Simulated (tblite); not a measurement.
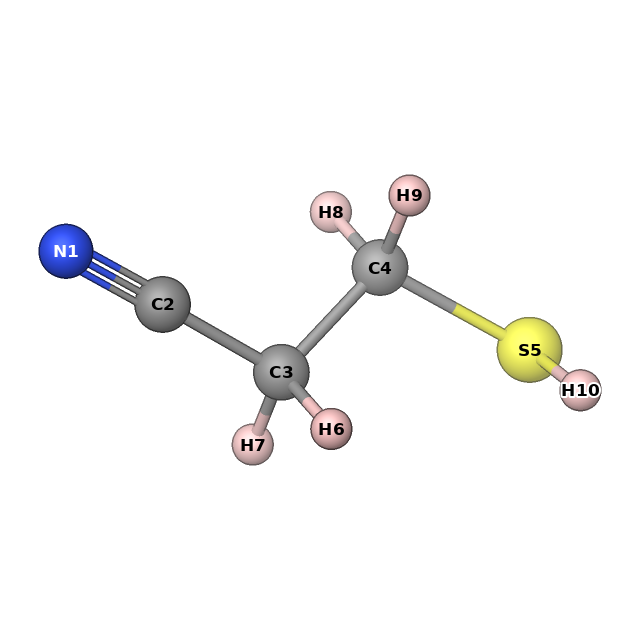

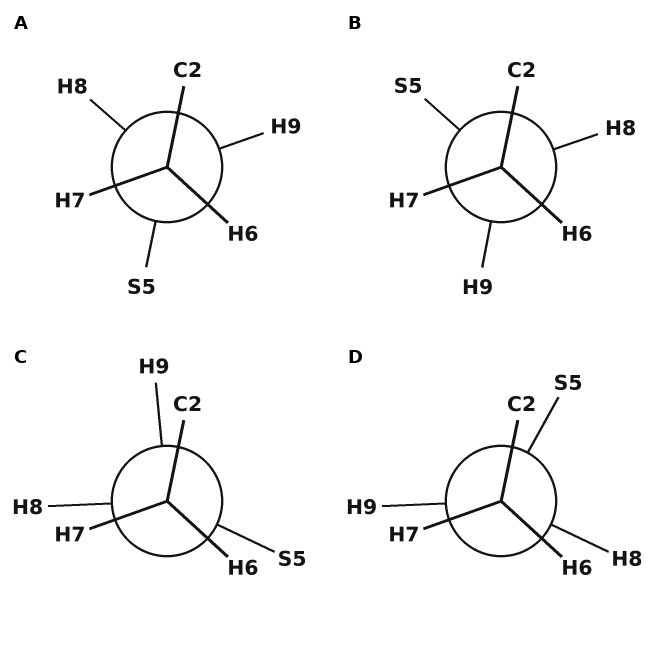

Atoms fade into the background with distance from the viewer. Bonds that would overlap in a projection are set slightly apart. Geometry: a distorted geometry made from a computed force field or distance geometry start structure, not a minimum.

**Which Newman projection shows the view along C3–C4, with C3 in front?**

A. The torsion angle C2–C3–C4–S5 is 180°, antiperiplanar (anti).

Cost: the GFN2-xTB geometry optimisation behind this (10 atoms in its input) took 0.12 s (wall time) on one thread of Arm Neoverse V1, with a peak memory of 0.18 GiB. The host was shared, so the time is rough.
